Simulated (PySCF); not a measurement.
# C2H6: excited-state calculation

The run: excited-state calculation of C2H6, SMILES CC. Method and program: TDDFT HF/def2-SVPD, vertical, gas phase, core orbitals frozen in the response (PySCF 2.14.0).

The geometry comes from this level: PBE0-D3(BJ)/def2-SVP.

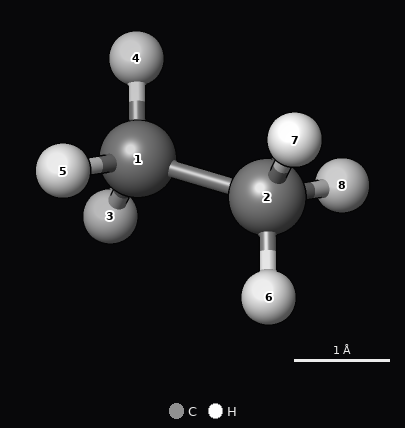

Fig. 1: The input geometry (ball-and-stick view, seen at a tilt; atoms are numbered from 1 in the order of the input). Bond lengths as drawn: C–C 1.52 Å and C–H 1.10 Å.

### Input file
```
{"job": {"kind": "uv", "xc": "HF", "basis": "def2-SVPD", "ip": true}, "charge": 0, "multiplicity": 1}
C     -0.752213     0.104754    -0.014260
C      0.752213    -0.104754     0.014260
H     -1.239959    -0.560575    -0.743727
H     -1.011866     1.138891    -0.289641
H     -1.207702    -0.096510     0.967959
H      1.011866    -1.138891     0.289642
H      1.239959     0.560575     0.743727
H      1.207702     0.096509    -0.967959
```

The first line tells a small driver script what to run in PySCF; the rest is the geometry in Å.

Run on 1 CPU thread, shared host.

Launch command:
```bash
OMP_NUM_THREADS=1 python <driver script> task.json out
```

### What the program printed
```
final grid: 54648 points
cycle   1  E = -79.1576865433  dE = -1.033e-02  |g| = 2.276e-01  |ddm| = 2.674e+00
cycle   2  E = -79.1752329529  dE = -1.755e-02  |g| = 6.043e-02  |ddm| = 2.846e-01
cycle   3  E = -79.1764926341  dE = -1.260e-03  |g| = 1.949e-02  |ddm| = 1.286e-01
cycle   4  E = -79.1766038825  dE = -1.112e-04  |g| = 2.285e-03  |ddm| = 2.904e-02
cycle   5  E = -79.1766069047  dE = -3.022e-06  |g| = 4.076e-04  |ddm| = 8.108e-03
cycle   6  E = -79.1766070228  dE = -1.181e-07  |g| = 9.293e-05  |ddm| = 1.463e-03
cycle   7  E = -79.1766070289  dE = -6.152e-09  |g| = 6.891e-06  |ddm| = 2.221e-04
cycle   8  E = -79.1766070289  dE = -2.183e-11  |g| = 7.748e-07  |ddm| = 3.939e-05
converged SCF energy = -79.1766070289

Static polarisability (au): isotropic 27.113, principal 26.170 26.170 28.997

Singlet excitations
state   eV       nm        f      main configurations
  1  10.3735    119.5   0.00000   H->L 0.90
  2  10.3743    119.5   0.00000   H-1->L 0.90
  3  11.3031    109.7   0.26044   H->L+1 0.79, H-3->L 0.10
  4  11.3037    109.7   0.26049   H-1->L+1 0.79, H-4->L 0.10
  5  11.4810    108.0   0.00000   H-2->L 0.94
  6  12.3103    100.7   0.59828   H-2->L+1 0.76, H->L+3 0.08, H-1->L+2 0.08
  7  12.5811     98.5   0.08381   H->L+3 0.26, H-1->L+2 0.25, H->L+2 0.16
  8  12.5812     98.5   0.08370   H->L+2 0.26, H-1->L+3 0.25, H->L+3 0.16
  9  12.7166     97.5   0.00000   H-1->L+3 0.46, H->L+2 0.45
 10  12.7487     97.3   0.00000   H->L+5 0.43, H-1->L+4 0.43

Triplet excitations (Tamm-Dancoff, eV): 9.6928 9.6934 10.3117 10.3123
Vertical ionisation energy (delta-SCF) = 12.1367 eV
```

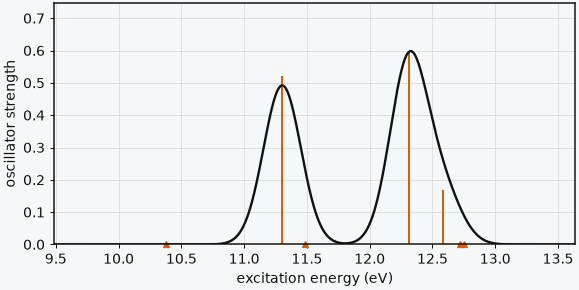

Fig. 2: Computed excitations as sticks (degenerate states added up, dark ones marked on the axis), with a Gaussian envelope of 0.35 eV full width at half maximum, scaled to the tallest. Of the 10 states the lowest lies at 10.37 eV (f = 0.000); the strongest line is at 12.31 eV, or 101 nm (f = 0.598).

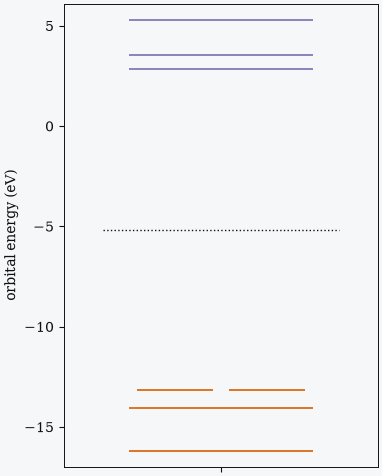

Fig. 3: Orbital energies near the frontier; the dotted line parts filled from empty levels, and levels within 0.02 eV of each other stand side by side. Highest filled −13.17 eV, lowest empty 2.82 eV, 15.99 eV apart.

### Results in brief

- outcome: converged
- total energy: −79.176607 hartree
- HOMO: −13.17 eV
- LUMO: 2.82 eV
- dipole moment: 0.00 D
- mean polarisability: 27.11 a.u.
- vertical ionisation energy: 12.14 eV
- lowest singlet excitation: 10.37 eV
- wall time: 2.5 s
- peak memory: 0.37 GiB

Hardware: one thread of Arm Neoverse N1. The machine was shared with other jobs.
